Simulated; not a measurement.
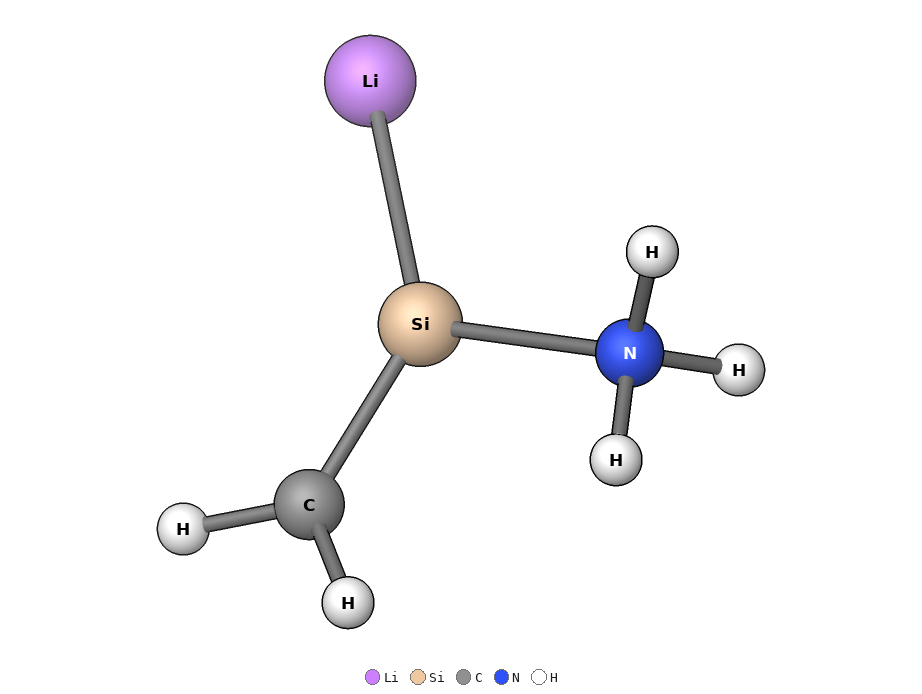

Source: calculation with the program.

Rendered structure (ball-and-stick style). Every bond is drawn as one stick, whatever its order.

State: charge +1, singlet.

### Which formula does it have?

CH5LiNSi(+), 9 atoms: 1 carbon, 5 hydrogen, 1 lithium, 1 nitrogen and 1 silicon.

### How many bonds of each kind are drawn?

3 N–H, 2 C–H, 1 Li–Si, 1 C–Si, 1 N–Si. Sticks follow a distance rule.

Run time: the run behind this (9 atoms in its input) took 57 s of wall time on 2 threads of Arm Neoverse V2. The host was shared, so the time is rough. The program was a development build.
